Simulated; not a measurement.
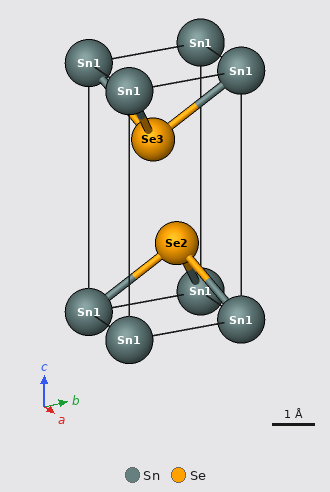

Fig. 1: The input geometry (ball-and-stick view of the cell of the calculation, seen slightly off an axis; atoms are numbered from 1 in the order of the input).

Single-point calculation, with input and output: SnSe2

System: SnSe2 (P-3m1, 3 atoms in the cell).
Method: DFT PBEsol, spin-orbit coupling, plane waves, PAW.

Figures and captions count atoms from 1; the log counts them from 0 in places.

### Input file
```yaml
crystal:
  lattice:
    - [3.8158742114, 1.0e-10, 0.0]
    - [-1.9079371058, 3.3046440047, 0.0]
    - [0.0, 0.0, 6.1213284808]
  atoms:
    - { symbol: Sn, position: [0.0, 0.0, 0.0] }
    - { symbol: Se, position: [0.3333333333, 0.6666666667, 0.2592346922] }
    - { symbol: Se, position: [0.6666666667, 0.3333333333, 0.7407653078] }
basis:
  ecutwfc: 420
  ecutrho_ratio: 4
kpoints:
  mp_grid: { grid: [8, 8, 4] }
hamiltonian:
  xc: pbesol
scf:
  occupations: { method: gaussian, width: 0.05 }
output:
  forces: true
  stress: true
  eigenvalues: true
  populations: true
  eigenstates:
    kpoints:
      - [0.083333333, 0.083333333, 0.0]
      - [0.090621116, 0.079689442, 0.0]
      - [0.07604555, 0.086977225, 0.0]
      - [0.083333333, 0.089644738, 0.0]
      - [0.083333333, 0.077021928, 0.0]
      - [0.083333333, 0.083333333, 0.011690876]
      - [0.083333333, 0.083333333, -0.011690876]
      - [0.088486574, 0.08521955, 0.0]
      - [0.078180093, 0.081447116, 0.0]
      - [0.088486574, 0.080756713, 0.008266698]
      - [0.078180093, 0.085909954, -0.008266698]
      - [0.083333333, 0.087796171, 0.008266698]
      - [0.083333333, 0.078870496, -0.008266698]
      - [0.087540937, 0.084873423, 0.006749731]
      - [0.07912573, 0.081793244, -0.006749731]
      - [2.004e-06, 0.447995868, 0.338647095]
      - [0.007289787, 0.444351976, 0.338647095]
      - [-0.007285779, 0.451639759, 0.338647095]
      - [2.004e-06, 0.454307273, 0.338647095]
      - [2.004e-06, 0.441684462, 0.338647095]
      - [2.004e-06, 0.447995868, 0.350337971]
      - [2.004e-06, 0.447995868, 0.326956219]
      - [0.005155245, 0.449882085, 0.338647095]
      - [-0.005151237, 0.446109651, 0.338647095]
      - [0.005155245, 0.445419247, 0.346913793]
      - [-0.005151237, 0.450572488, 0.330380397]
      - [2.004e-06, 0.452458705, 0.346913793]
      - [2.004e-06, 0.44353303, 0.330380397]
      - [0.004209608, 0.449535957, 0.345396825]
      - [-0.004205599, 0.446455778, 0.331897364]
    de_dk: true
    e_range: [-0.8884771752668, 0.7676018190165]
magnetization:
  noncollinear: true
  spin_orbit: true
```

Run on 4 threads of AMD EPYC (Zen 3), 189 GiB of memory available, shared host.

Launched with:
```bash
dft run input.yaml --threads 4 --pin off --max-ram 9216MiB --backend cpu --events-out ev --progress --plain --runs-dir out
```

### What the program printed
```
Engine: dft, x86_64-unknown-linux-gnu
Pseudopotentials: kind: paw_fr
Pseudopotential: Sn, paw_fr, valence charge 14, recommended cutoff 420 eV (normal), Sn.paw#standard-fr
Pseudopotential: Se, paw_fr, valence charge 16, recommended cutoff 420 eV (normal), Se.paw#standard-fr
Functional definition: PBEsol
  exchange = pbesol_x
  correlation = pbesol_c
non-collinear run that drives no moment, with spin-orbit: no starting moment large enough to seed its density (crystal.atoms[].spin), no starting occupations that ask for one, no magnetisation constraint and no magnetic field, so the semilocal B_xc is pinned to zero
Crystal: 3 atoms, lattice volume = 77.191 Å³
Basis set: ecut = 420 eV, 1485 PW (Γ), exchange–correlation on 54×54×90 points (8 copies of the dense FFT grid, shifted against one another)
Bands: 56, of which v1, the nominal top of the filled ones, is band 46 counted from 1 (45 counted from 0)
Symmetry: 12 space group operations + 12 with time reversal
Magnetic group: BNS 164.86 (UNI 1316), of the structure as read, at distance tolerance 4.3e-5 Å
k-points: 35 of 256
Projection manifold: j_resolved (fully-relativistic pseudo-atomic orbitals)
Non-local potential: Sn, projectors of the file, l = 0: 2, l = 1: 4, l = 2: 4, l = 3: 4
Non-local potential: Se, projectors of the file, l = 0: 2, l = 1: 4, l = 2: 6, l = 3: 2
PAW form: soft (Blöchl's): semilocal exchange-correlation on the pseudo side does not see the compensation charge
PAW frozen core: Sn, regenerated for the run's functional, and the local potential with it (the file was generated under x = pbe(κ = 0.804, μ = 0.2195149727645171), c = pbe(β = 0.06672455060314922))
PAW frozen core: Se, regenerated for the run's functional, and the local potential with it (the file was generated under x = pbe(κ = 0.804, μ = 0.2195149727645171), c = pbe(β = 0.06672455060314922))
PAW one-centre angular grid: Sn, 590 points (default); XC on 64 Gauss nodes
PAW one-centre angular grid: Se, 590 points (default); XC on 96 Gauss nodes
Initial density: superposition of atomic densities (chi_scale 0.1, normalization cell, long waves kept (reshape's long-wave potential 0.09 eV rms))
Initial wavefunctions: pseudopotential atomic-orbital guess
Functional: x = pbesol(κ = 0.804, μ = 0.12345679012345678), c = pbesol(β = 0.046)
SCF iter   1: F=—  HF=-16802.089888 eV  |F-HF|=—  |Δ(HF+E_count)|=         —  Δρ=3.35e-2  dr2=1.73e0  dr2_m=0.00e0 (ungated)  ethr=3.10e-3  |M|=0.00e0 ∫|m|=0.00e0 μB  |m|>n=0.0e0 m-floor=0.0e0 τ_xc=0.0e0  β_m=0.30  ⟨swp⟩=8.0  Hψ=4607  notcnv=0  defer=14
preconditioner: auto → Resta (q_TF=auto, 2.503 Å⁻¹)  ε∞=4.0  [insulator: Δε(μ)=0.429 eV  Ē_g=9.789 eV  σ=0.050 eV  W_gap=1.00  n_scr=22 (ndim 8)  ℏωp=16.9 eV  f_vac=0.031  D(μ)=0.00/eV (n_scr^D=0)  ε∞_Penn≈4.0]
spin=Noncollinear: Resta preconditioning applied to the charge; magnetization (m_x, m_y, m_z) channels mix plain (no charge-response kernel on spin).
SCF iter   2: F=—  HF=-16801.812277 eV  |F-HF|=—  |Δ(HF+E_count)|=   2.78e-1  Δρ=2.30e-2  dr2=6.63e-1  dr2_m=0.00e0 (ungated)  ethr=3.10e-3  |M|=0.00e0 ∫|m|=0.00e0 μB  |m|>n=0.0e0 m-floor=0.0e0 τ_xc=0.0e0  β_m=0.56  ⟨swp⟩=2.0  Hψ=1259  notcnv=0  defer=142
SCF iter   3: F=—  HF=-16801.632115 eV  |F-HF|=—  |Δ(HF+E_count)|=   1.80e-1  Δρ=5.61e-3  dr2=1.72e-2  dr2_m=0.00e0 (ungated)  ethr=1.44e-3  |M|=0.00e0 ∫|m|=0.00e0 μB  |m|>n=0.0e0 m-floor=0.0e0 τ_xc=0.0e0  β_m=0.67  ⟨swp⟩=2.7  Hψ=1242  notcnv=0  defer=142
SCF iter   4: F=—  HF=-16801.628820 eV  |F-HF|=—  |Δ(HF+E_count)|=   3.29e-3  Δρ=1.14e-3  dr2=1.29e-3  dr2_m=0.00e0 (ungated)  ethr=3.74e-5  |M|=0.00e0 ∫|m|=0.00e0 μB  |m|>n=0.0e0 m-floor=0.0e0 τ_xc=0.0e0  β_m=0.70  ⟨swp⟩=2.9  Hψ=1641  notcnv=0  defer=144
SCF iter   5: F=—  HF=-16801.629105 eV  |F-HF|=—  |Δ(HF+E_count)|=   2.85e-4  Δρ=4.47e-4  dr2=1.86e-4  dr2_m=0.00e0 (ungated)  ethr=2.80e-6  |M|=0.00e0 ∫|m|=0.00e0 μB  |m|>n=0.0e0 m-floor=0.0e0 τ_xc=0.0e0  β_m=0.85  ⟨swp⟩=2.2  Hψ=1682  notcnv=0  defer=144
SCF iter   6: F=—  HF=-16801.629286 eV  |F-HF|=—  |Δ(HF+E_count)|=   1.81e-4  Δρ=1.28e-4  dr2=1.44e-5  dr2_m=0.00e0 (ungated)  ethr=4.05e-7  |M|=0.00e0 ∫|m|=0.00e0 μB  |m|>n=0.0e0 m-floor=0.0e0 τ_xc=0.0e0  β_m=0.74  ⟨swp⟩=2.0  Hψ=1713  notcnv=0  defer=144
SCF iter   7: F=—  HF=-16801.629281 eV  |F-HF|=—  |Δ(HF+E_count)|=   5.05e-6  Δρ=5.08e-5  dr2=2.23e-6  dr2_m=0.00e0 (ungated)  ethr=3.12e-8  |M|=0.00e0 ∫|m|=0.00e0 μB  |m|>n=0.0e0 m-floor=0.0e0 τ_xc=0.0e0  β_m=0.87  ⟨swp⟩=2.0  Hψ=1713  notcnv=0  defer=144
SCF iter   8: F=—  HF=-16801.629286 eV  |F-HF|=—  |Δ(HF+E_count)|=   5.16e-6  Δρ=1.24e-5  dr2=2.43e-7  dr2_m=0.00e0 (ungated)  ethr=4.84e-9  |M|=0.00e0 ∫|m|=0.00e0 μB  |m|>n=0.0e0 m-floor=0.0e0 τ_xc=0.0e0  β_m=0.94  ⟨swp⟩=2.0  Hψ=1219  notcnv=0  defer=144
SCF iter   9: F=—  HF=-16801.629286 eV  |F-HF|=—  |Δ(HF+E_count)|=   3.57e-7  Δρ=3.05e-6  dr2=1.29e-8  dr2_m=0.00e0 (ungated)  ethr=5.29e-10  |M|=0.00e0 ∫|m|=0.00e0 μB  |m|>n=0.0e0 m-floor=0.0e0 τ_xc=0.0e0  β_m=0.97  ⟨swp⟩=2.7  Hψ=1632  notcnv=0  defer=144
SCF iter  10: F=—  HF=-16801.629286 eV  |F-HF|=—  |Δ(HF+E_count)|=   2.15e-8  Δρ=6.16e-7  dr2=4.33e-10  dr2_m=0.00e0 (ungated)  ethr=2.81e-11  |M|=0.00e0 ∫|m|=0.00e0 μB  |m|>n=0.0e0 m-floor=0.0e0 τ_xc=0.0e0  β_m=0.98  ⟨swp⟩=2.0  Hψ=1171  notcnv=0  defer=144
SCF iter  11: F=-16801.629286 eV  HF=-16801.629286 eV  |F-HF|=1.09e-11  |Δ(HF+E_count)|=  2.66e-10  Δρ=1.09e-7  dr2=8.38e-12  dr2_m=0.00e0 (ungated)  ethr=1.00e-12  |M|=0.00e0 ∫|m|=0.00e0 μB  |m|>n=0.0e0 m-floor=0.0e0 τ_xc=0.0e0  ⟨swp⟩=11.1  Hψ=5923  notcnv=0
SCF 1 converged in 11 iterations: F = -16801.629286 eV  dr2 = 8.38e-12
  greatest PAW one-centre occupation: 0.999 electrons in one spin orbital (limit 2), on the Se atom at site 2 (counted from 0), in its partial waves of l = 2
```

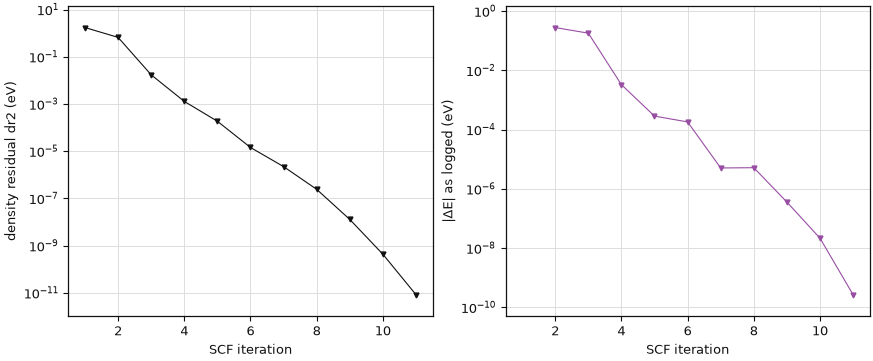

Fig. 2: Convergence of the self-consistent field: density residual dr2 and size of the energy change against the SCF iteration. The residual falls at every step.

```
NSCF: frozen V_eff on 30 k-points
SCF converged after 11 iterations
Magnetization: |M| = 0.0000 μB,  M = (+0.0000, +0.0000, +0.0000) μB
Absolute magnetization: 0.0000 μB (∫|m|)
  site 0: m = (+0.0000, +0.0000, +0.0000) μB, |m| = 0.0000 μB  (R = 1.12 Å)
  site 1: m = (+0.0000, +0.0000, +0.0000) μB, |m| = 0.0000 μB  (R = 1.12 Å)
  site 2: m = (+0.0000, +0.0000, +0.0000) μB, |m| = 0.0000 μB  (R = 1.12 Å)
Free energy (F): -16801.629286 eV
Harris-Foulkes:  -16801.629286 eV  (|F-HF|=1.09e-11)
Internal energy: -16801.629286 eV  (E = F + TS)
E sigma→0 (E₀):  -16801.629286 eV
Fermi energy:    8.399389 eV
--- Per-component energies (eV) ---
  E_band       = -862.407948
  E_kinetic    = 425.235060
  E_local      = -5966.537810  (includes V_loc(G=0)·N_el)
  E_nonlocal   = -1213.743523
  E_hartree    = 3055.664768
  E_xc         = -584.909050
  E_vxc        = -291.917132  (∫ρ·V_xc dr)
  E_paw        = -7808.346587  (= ΣΔE_a)
  E_vpaw       = 73.227205  (= ΣTr[D̂ρ^β])
  E_aug_tail   = -0.001227  (compensation charges beyond the density's cutoff)
  E_ewald      = -4711.303425
  E_core_change = 2.312508  (= ΣΔE_core)
  E_smearing   = -0.000000  (= −TS)
  E_closure    = -0.000000  (closes the sum)
  Σ components = -16801.629286   (vs F -16801.629286, Δ=0.00e0)
--- Forces (eV/Å), atoms counted from 1 ---
  atom   1  Sn     0.00000000    -0.00000000     0.00000000
  atom   2  Se     0.00000000     0.00000000     0.00228424
  atom   3  Se    -0.00000000     0.00000000    -0.00228424
  max |Σ_I F_I| component: 6.94e-18 eV/Å
--- Stress (GPa, compression-positive) ---
        0.187948       0.000000       0.000000
        0.000000       0.187948       0.000000
        0.000000      -0.000000       0.127868
  P = ⅓ Tr σ = 0.1679 GPa (1.679 kbar)
--- Band table (eV; the first three rows and the last of 35) ---
  k-point 0: bands = ["-39.3895", "-39.3895", "-39.3893", "-39.3893", "-39.3698", "-39.3698", "-39.3693", "-39.3693", "-38.4993", "-38.4993", "-38.4992", "-38.4992", "-38.4828", "-38.4828", "-38.4823", "-38.4823", "-38.4736", "-38.4736", "-38.4732", "-38.4732", "-13.7289", "-13.7289", "-13.7069", "-13.7069", "-12.7046", "-12.7046", "-12.6739", "-12.6739", "-12.6643", "-12.6643", "-5.8429", "-5.8429", "-4.1629", "-4.1629", "1.6869", "1.6869", "7.1992", "7.1992", "7.5383", "7.5383", "7.6286", "7.6286", "7.8199", "7.8199", "8.0138", "8.0138", "8.9204", "8.9204", "10.9692", "10.9692", "12.4240", "12.4240", "12.8522", "12.8522", "16.0613", "16.0613"]
  k-point 1: bands = ["-39.3894", "-39.3894", "-39.3893", "-39.3893", "-39.3697", "-39.3697", "-39.3694", "-39.3694", "-38.4993", "-38.4993", "-38.4992", "-38.4992", "-38.4828", "-38.4828", "-38.4824", "-38.4824", "-38.4736", "-38.4736", "-38.4733", "-38.4733", "-13.7289", "-13.7289", "-13.7068", "-13.7068", "-12.7046", "-12.7046", "-12.6739", "-12.6739", "-12.6643", "-12.6643", "-5.7418", "-5.7418", "-4.3668", "-4.3668", "2.1301", "2.1301", "6.6001", "6.6001", "7.2689", "7.2689", "7.5448", "7.5448", "7.6538", "7.6538", "7.9412", "7.9412", "9.9062", "9.9062", "10.9562", "10.9562", "12.2703", "12.2703", "12.6825", "12.6825", "16.0116", "16.0116"]
  k-point 2: bands = ["-39.3894", "-39.3894", "-39.3894", "-39.3894", "-39.3695", "-39.3695", "-39.3695", "-39.3695", "-38.4993", "-38.4993", "-38.4992", "-38.4992", "-38.4826", "-38.4826", "-38.4826", "-38.4826", "-38.4735", "-38.4735", "-38.4734", "-38.4734", "-13.7289", "-13.7289", "-13.7068", "-13.7068", "-12.7046", "-12.7046", "-12.6739", "-12.6739", "-12.6642", "-12.6642", "-5.6087", "-5.6087", "-4.5951", "-4.5951", "2.6988", "2.6988", "5.6985", "5.6985", "7.1788", "7.1788", "7.4959", "7.4959", "7.7440", "7.7440", "8.0288", "8.0288", "10.5297", "10.5297", "10.8486", "10.8486", "12.1248", "12.1248", "12.5243", "12.5243", "15.6320", "15.6320"]
  k-point 34: bands = ["-39.3892", "-39.3892", "-39.3891", "-39.3891", "-39.3695", "-39.3695", "-39.3695", "-39.3695", "-38.4989", "-38.4989", "-38.4989", "-38.4989", "-38.4827", "-38.4827", "-38.4826", "-38.4826", "-38.4733", "-38.4733", "-38.4733", "-38.4733", "-13.7226", "-13.7226", "-13.7135", "-13.7135", "-12.7044", "-12.7044", "-12.6894", "-12.6894", "-12.6489", "-12.6489", "-3.8960", "-3.8960", "-3.7556", "-3.7556", "0.7717", "0.7717", "3.5924", "3.5924", "4.0074", "4.0074", "4.6230", "4.6230", "7.5192", "7.5192", "7.6780", "7.6780", "10.1380", "10.1380", "12.3031", "12.3031", "12.5142", "12.5142", "13.8775", "13.8775", "15.7666", "15.7666"]
--- Löwdin populations: 3 sites ---
  site symbol       q [e]
     0     Sn     13.3971
     1     Se     16.2389
     2     Se     16.2389
  spilling = 0.002719 (of n_electrons = 46.000000)
```

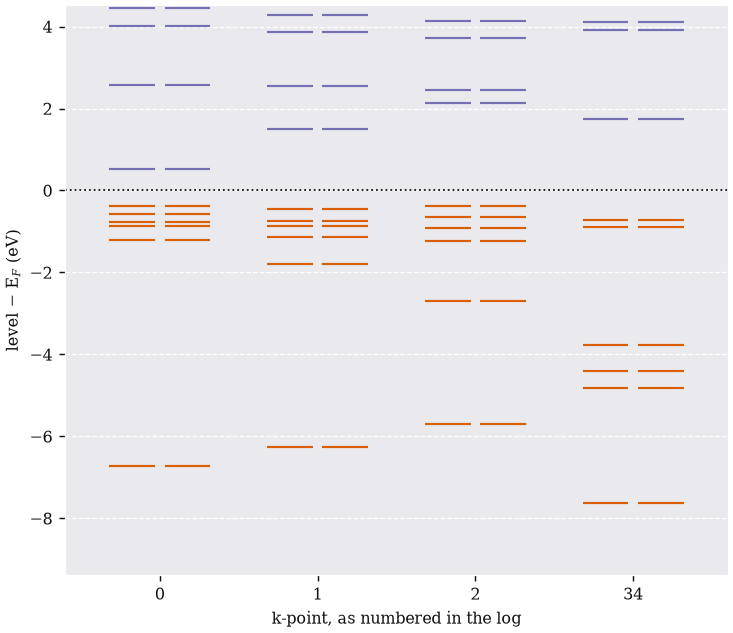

Fig. 3: Kohn–Sham levels near the Fermi level (dotted) at the few k-points that the log prints; levels within 0.02 eV of each other stand side by side. Among these points the highest filled and lowest empty levels are 0.89 eV apart; the gap on the full mesh, 0.59 eV, has an edge at a point that isn't printed.

### Results in brief

- outcome: converged
- space group (tolerance 0.01 Å): P-3m1 (164)
- electrons treated: 46
- free energy: −16801.6293 eV
- Fermi energy: 8.399 eV
- gap on the k-point mesh: 0.59 eV
- net moment of the cell: 0.00 μB
- integrated absolute moment: 0.00 μB
- pressure: 0.17 GPa
- largest force (length of the vector): 0.002 eV/Å
- wall time: 24 s (CPU time 88 s)
- peak memory: 0.81 GiB
